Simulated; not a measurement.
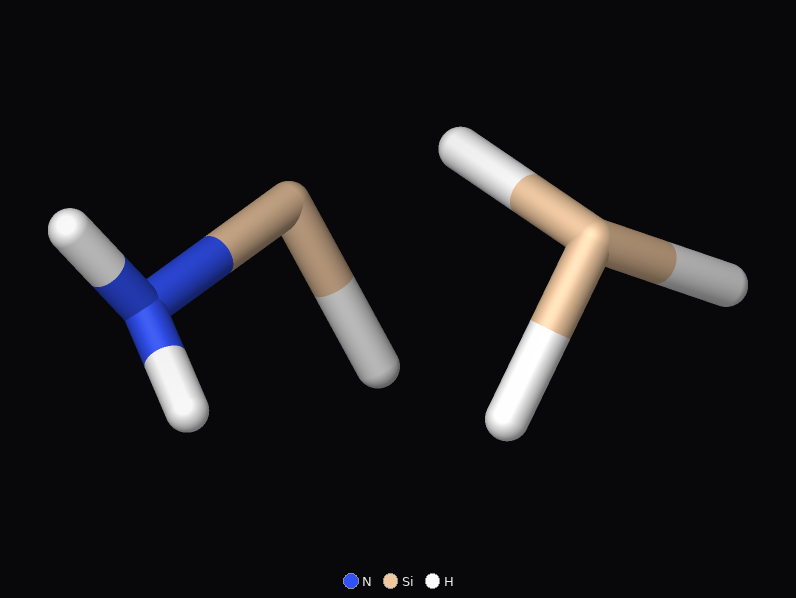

Charge −1, singlet. The geometry was computed by an optimisation with PBE0-D4/def2-TZVPD. No frequency run is at hand to confirm it as a minimum. Method: RKS PBE0-D4/def2-TZVPPD.

Computed properties:

The species is H₆NSi₂⁻.
- HOMO energy (Kohn–Sham orbital): −1.08 eV
- dispersion correction: −20.0 kJ/mol

Timing: the PBE0-D4/def2-TZVPPD run behind this (9 atoms in its input) took 3.5 s of wall time on 2 threads of Arm Neoverse V2. The host was shared with other jobs. The program was a development build.
